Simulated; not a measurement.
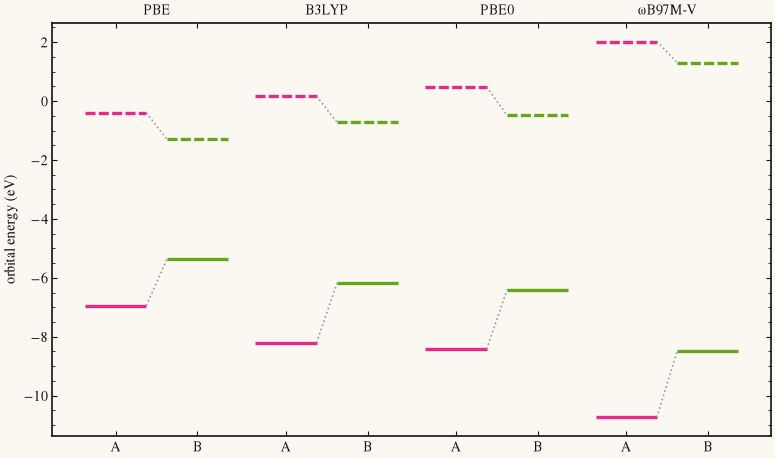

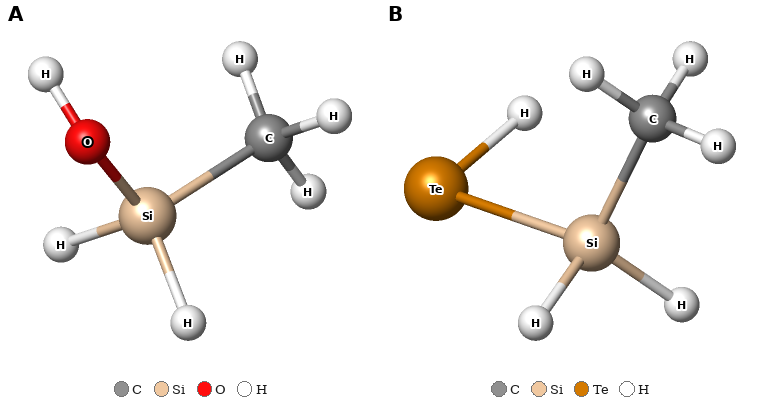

One change: A, CH₆OSi (SMILES C[SiH2]O), becomes B, CH₆SiTe (SMILES C[SiH2][TeH]). OH on Si is replaced by TeH. HOMO (solid) and LUMO (dashed) computed in def2-TZVPP at PBE0-D4/def2-TZVP geometries, both minima by their frequencies, gas phase. Empty levels above zero depend strongly on the basis.

Q: What does the change do to HOMO and LUMO?

A: PBE: the HOMO rises by 1.57 eV, the LUMO falls by 0.90 eV, and the separation goes from 6.55 to 4.08 eV. B3LYP: the HOMO rises by 2.03 eV, the LUMO falls by 0.88 eV, and the separation goes from 8.37 to 5.46 eV. PBE0: the HOMO rises by 2.02 eV, the LUMO falls by 0.97 eV, and the separation goes from 8.90 to 5.91 eV. ωB97M-V: the HOMO rises by 2.25 eV, the LUMO falls by 0.71 eV, and the separation goes from 12.75 to 9.79 eV.

Q: Do the functionals agree on the effect?

A: They agree on the direction for both levels; the HOMO shift lies between 1.57 and 2.25 eV and the LUMO shift between −0.97 and −0.71 eV, while the separations themselves differ by up to 6.2 eV between functionals.

Caveats: core potentials past krypton; spin-orbit coupling is left out, and with Te it can shift these values.
